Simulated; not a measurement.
Single-point calculation of Al₃GaSb₄

- system: Al₃GaSb₄ (P-43m, 8 atoms in the cell)
- method: DFT PBE, scalar-relativistic, plane waves, PAW, no spin polarisation

Figures and captions count atoms from 1; the log counts them from 0 in places.

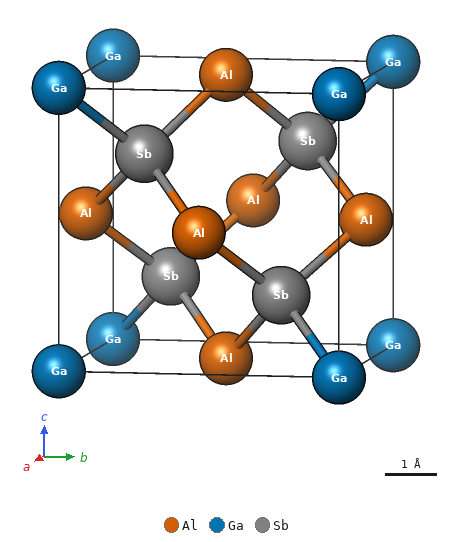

The structure (ball-and-stick view of the cell of the calculation, seen slightly off an axis). An atom can appear more than once, as a periodic image.

**Input file**
```yaml
crystal:
  lattice:
    - [5.6468910971, 0.0, 0.0]
    - [0.0, 5.6468910971, 0.0]
    - [0.0, 0.0, 5.6468910971]
  atoms:
    - { symbol: Al, position: [0.5, 0.5, 0.0] }
    - { symbol: Al, position: [0.5, 0.0, 0.5] }
    - { symbol: Al, position: [0.0, 0.5, 0.5] }
    - { symbol: Ga, position: [0.0, 0.0, 0.0] }
    - { symbol: Sb, position: [0.74416343, 0.74416343, 0.25583657] }
    - { symbol: Sb, position: [0.74416343, 0.25583657, 0.74416343] }
    - { symbol: Sb, position: [0.25583657, 0.74416343, 0.74416343] }
    - { symbol: Sb, position: [0.25583657, 0.25583657, 0.25583657] }
basis:
  ecutwfc: 420
kpoints:
  mp_grid: { grid: [4, 4, 4] }
hamiltonian:
  xc: pbe
scf:
  occupations: { method: gaussian, width: 0.1 }
output:
  forces: true
  stress: true
  eigenvalues: true
```

Launch command:
```bash
dft run input.yaml --threads 4 --pin off --max-ram 12288MiB --backend cpu --events-out ev --progress --plain --runs-dir out
```

**What the program printed**
```
Engine: dft, x86_64-unknown-linux-gnu
Pseudopotentials: kind: paw
Pseudopotential: Al, paw, valence charge 3, recommended cutoff 420 eV (normal), Al.paw
Pseudopotential: Ga, paw, valence charge 13, recommended cutoff 420 eV (normal), Ga.paw
Pseudopotential: Sb, paw, valence charge 15, recommended cutoff 420 eV (normal), Sb.paw
Functional definition: PBE
  parameter kappa = 0.804
  parameter beta = 0.06672455060314922
  exchange = pbe_x(kappa = kappa, mu = beta*pi^2/3)
  correlation = pbe_c(beta = beta)
Crystal: 8 atoms, lattice volume = 180.065 Å³
Basis set: ecut = 420 eV, 3575 PW (Γ), exchange–correlation on 80×80×80 points (8 copies of the dense FFT grid, shifted against one another)
Bands: 50, of which v1, the nominal top of the filled ones, is band 41 counted from 1 (40 counted from 0)
Symmetry: 24 space group operations
Space group: P-43m (ITA 215), of the structure as read, at distance tolerance 5.6e-5 Å
k-points: 10 of 64 (time reversal used)
Non-local potential: Al, projectors of the file, l = 0: 2, l = 1: 2, l = 2: 1
Non-local potential: Ga, projectors of the file, l = 0: 2, l = 1: 2, l = 2: 3, l = 3: 1
Non-local potential: Sb, projectors of the file, l = 0: 2, l = 1: 2, l = 2: 2, l = 3: 2
PAW form: soft (Blöchl's): semilocal exchange-correlation on the pseudo side does not see the compensation charge
PAW one-centre angular grid: Al, 110 points (default); XC on 64 Gauss nodes
PAW one-centre angular grid: Ga, 590 points (default); XC on 64 Gauss nodes
PAW one-centre angular grid: Sb, 590 points (default); XC on 64 Gauss nodes
Initial density: superposition of atomic densities (neutral atoms: chi_scale 0, normalization atom), corrected by the library's trained network
Initial wavefunctions: pseudopotential atomic-orbital guess
Functional: x = pbe(κ = 0.804, μ = 0.2195149727645171), c = pbe(β = 0.06672455060314922)
SCF iter   1: F=—  HF=-31330.779531 eV  |F-HF|=—  |Δ(HF+E_count)|=         —  Δρ=8.19e-4  dr2=1.28e-3  ethr=1.77e-3  ⟨swp⟩=9.5  Hψ=2219  notcnv=0
preconditioner: auto → Resta (q_TF=auto, 2.393 Å⁻¹)  ε∞=3.7  [insulator: Δε(μ)=0.365 eV  Ē_g=10.891 eV  σ=0.100 eV  W_gap=0.99  n_scr=32 (ndim 8)  ℏωp=17.9 eV  f_vac=0.004  D(μ)=0.02/eV (n_scr^D=0)  ε∞_Penn≈3.7]
SCF iter   2: F=—  HF=-31330.777016 eV  |F-HF|=—  |Δ(HF+E_count)|=   2.52e-3  Δρ=7.08e-4  dr2=1.02e-3  ethr=1.56e-6  ⟨swp⟩=2.4  Hψ=995  notcnv=0
SCF iter   3: F=—  HF=-31330.776989 eV  |F-HF|=—  |Δ(HF+E_count)|=   2.72e-5  Δρ=2.37e-4  dr2=1.23e-4  ethr=1.24e-6  ⟨swp⟩=3.0  Hψ=873  notcnv=0
automatic band count: iteration 3 solves 49 bands in place of 50: the levels show a gap, and the empty bands left out lie too high to hold charge; the band table lists the bands solved (type scf.n_extra_bands for more)
SCF iter   4: F=—  HF=-31330.777039 eV  |F-HF|=—  |Δ(HF+E_count)|=   5.05e-5  Δρ=9.21e-5  dr2=1.52e-5  ethr=1.49e-7  ⟨swp⟩=2.0  Hψ=673  notcnv=0
SCF iter   5: F=—  HF=-31330.777243 eV  |F-HF|=—  |Δ(HF+E_count)|=   2.04e-4  Δρ=7.28e-5  dr2=8.57e-6  ethr=1.86e-8  ⟨swp⟩=2.8  Hψ=873  notcnv=0
SCF iter   6: F=—  HF=-31330.777241 eV  |F-HF|=—  |Δ(HF+E_count)|=   1.50e-6  Δρ=4.39e-5  dr2=3.12e-6  ethr=1.05e-8  ⟨swp⟩=2.0  Hψ=671  notcnv=0
SCF iter   7: F=—  HF=-31330.777240 eV  |F-HF|=—  |Δ(HF+E_count)|=   8.22e-7  Δρ=1.08e-5  dr2=1.57e-7  ethr=3.81e-9  ⟨swp⟩=2.0  Hψ=873  notcnv=0
SCF iter   8: F=-31330.777240 eV  HF=-31330.777240 eV  |F-HF|=1.53e-10  |Δ(HF+E_count)|=   3.32e-8  Δρ=1.34e-6  dr2=5.36e-9  ethr=1.22e-10  ⟨swp⟩=8.5  Hψ=1830  notcnv=0
SCF 1 converged in 8 iterations: F = -31330.777240 eV  dr2 = 5.36e-9
  greatest PAW one-centre occupation: 0.996 electrons in one spin orbital (limit 2), on the Sb atom at site 4 (counted from 0), in its partial waves of l = 2
SCF converged after 8 iterations
Free energy (F): -31330.777240 eV
Harris-Foulkes:  -31330.777240 eV  (|F-HF|=1.53e-10)
Internal energy: -31330.777151 eV  (E = F + TS)
E sigma→0 (E₀):  -31330.777196 eV
Entropy (-TS):   -0.000089 eV (-0.011 meV/atom)
Fermi energy:    9.919682 eV
--- Per-component energies (eV) ---
  E_band       = -664.018660
  E_kinetic    = 1045.164585
  E_local      = -9177.662087  (includes V_loc(G=0)·N_el)
  E_nonlocal   = 1917.688013
  E_hartree    = 4256.460015
  E_xc         = -753.932721
  E_vxc        = -545.914266  (∫ρ·V_xc dr)
  E_paw        = -21702.679714  (= ΣΔE_a)
  E_vpaw       = -2416.210872  (= ΣTr[D̂ρ^β])
  E_aug_tail   = -0.000138  (compensation charges beyond the density's cutoff)
  E_ewald      = -6915.815105
  E_smearing   = -0.000089  (= −TS)
  E_closure    = -0.000000  (closes the sum)
  Σ components = -31330.777240   (vs F -31330.777240, Δ=0.00e0)
--- Forces (eV/Å), atoms counted from 1 ---
  atom   1  Al    -0.00000000    -0.00000000     0.00000000
  atom   2  Al    -0.00000000     0.00000000    -0.00000000
  atom   3  Al    -0.00000000    -0.00000000     0.00000000
  atom   4  Ga    -0.00000000     0.00000000     0.00000000
  atom   5  Sb     0.58169508     0.58169508    -0.58169508
  atom   6  Sb     0.58169508    -0.58169508     0.58169508
  atom   7  Sb    -0.58169508     0.58169508     0.58169508
  atom   8  Sb    -0.58169508    -0.58169508    -0.58169508
  max |Σ_I F_I| component: 2.22e-16 eV/Å
--- Stress (GPa, compression-positive) ---
       26.895801      -0.000000       0.000000
        0.000000      26.895801      -0.000000
        0.000000      -0.000000      26.895801
  P = ⅓ Tr σ = 26.8958 GPa (268.958 kbar)
--- Band table (eV; the first three rows and the last of 10) ---
  k-point 0: bands = ["-18.8922", "-18.8886", "-18.8886", "-18.8815", "-18.8815", "-18.8815", "-18.8650", "-18.8650", "-18.8650", "-18.8612", "-18.8612", "-18.8612", "-18.8369", "-18.8369", "-18.8369", "-18.8306", "-18.8306", "-18.8220", "-18.8220", "-18.8220", "-5.3677", "-5.3677", "-5.3677", "-5.2965", "-5.2965", "-2.8156", "0.2308", "0.2308", "0.2308", "2.5133", "3.1020", "3.1020", "6.7585", "6.7585", "6.7585", "6.7862", "6.7862", "6.7862", "9.7191", "9.7191", "9.7191", "10.0941", "10.6039", "10.6039", "10.6039", "11.1892", "11.1892", "12.9498", "12.9498"]
  k-point 1: bands = ["-18.8898", "-18.8861", "-18.8851", "-18.8828", "-18.8791", "-18.8791", "-18.8687", "-18.8665", "-18.8665", "-18.8648", "-18.8621", "-18.8621", "-18.8360", "-18.8353", "-18.8353", "-18.8314", "-18.8294", "-18.8234", "-18.8234", "-18.8232", "-5.3689", "-5.3683", "-5.3683", "-5.2963", "-5.2958", "-2.5535", "-0.6360", "0.2676", "0.2676", "2.8255", "3.2614", "4.1542", "6.0584", "6.1683", "6.2931", "6.2931", "7.0496", "7.0496", "8.4302", "9.0018", "9.0018", "10.5369", "11.2412", "11.7047", "11.7047", "12.0353", "12.2950", "12.3932", "14.1040"]
  k-point 2: bands = ["-18.8868", "-18.8852", "-18.8794", "-18.8784", "-18.8770", "-18.8748", "-18.8748", "-18.8706", "-18.8703", "-18.8703", "-18.8626", "-18.8626", "-18.8346", "-18.8332", "-18.8332", "-18.8327", "-18.8269", "-18.8257", "-18.8255", "-18.8255", "-5.3700", "-5.3690", "-5.3690", "-5.2961", "-5.2952", "-1.7921", "-1.7880", "0.3058", "0.3058", "3.0589", "3.4669", "5.4311", "5.6344", "5.9310", "5.9310", "6.0703", "6.4540", "7.7603", "7.7603", "7.9283", "7.9283", "11.0310", "11.3471", "12.7724", "12.8551", "13.8225", "13.8225", "14.5067", "14.8485"]
  k-point 9: bands = ["-18.8815", "-18.8790", "-18.8790", "-18.8790", "-18.8757", "-18.8757", "-18.8757", "-18.8737", "-18.8737", "-18.8700", "-18.8700", "-18.8700", "-18.8294", "-18.8294", "-18.8294", "-18.8282", "-18.8282", "-18.8282", "-18.8269", "-18.8269", "-5.3728", "-5.3728", "-5.3728", "-5.2941", "-5.2941", "-0.8841", "-0.6724", "-0.6724", "-0.6724", "2.4313", "2.9929", "2.9929", "2.9929", "8.4366", "8.4366", "8.4972", "8.4972", "8.4972", "8.6941", "8.6941", "8.6941", "10.8074", "11.9377", "11.9377", "11.9377", "13.3644", "13.3644", "13.3644", "13.4247"]
```

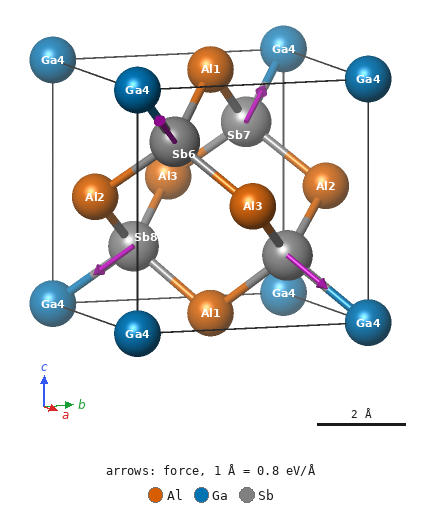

Forces on the atoms as pink arrows (ball-and-stick view of the cell of the calculation, seen slightly off an axis; atoms are numbered from 1 in the order of the input). The largest act on all 4 Sb atoms (1.01 eV/Å). The geometry is not a stationary point of this energy.

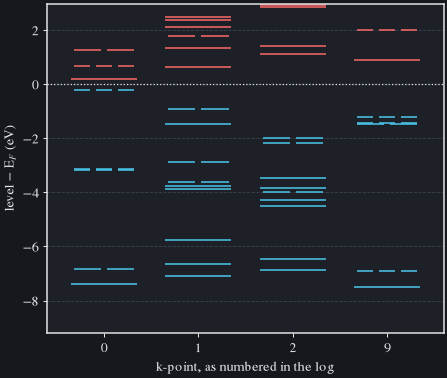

Kohn–Sham levels near the Fermi level (dotted) at the few k-points that the log prints; levels within 0.02 eV of each other stand side by side. Among these points the highest filled and lowest empty levels are 0.38 eV apart, which is the gap on the mesh.

**Results in brief**

- outcome: converged
- space group (tolerance 0.01 Å): P-43m (215)
- electrons treated: 82
- free energy: −31330.7772 eV
- Fermi energy: 9.920 eV
- gap on the k-point mesh: 0.38 eV
- pressure: 26.90 GPa
- largest force (length of the vector): 1.008 eV/Å
- hardware: 4 threads of Intel Xeon @ 2.50GHz (Skylake/Cascade Lake), 189 GiB of memory available, shared host
- wall time: 5.2 s (CPU time 17 s)
- peak memory: 0.53 GiB

The cell is under a pressure of 27 GPa at this level, so it is not at its equilibrium volume.
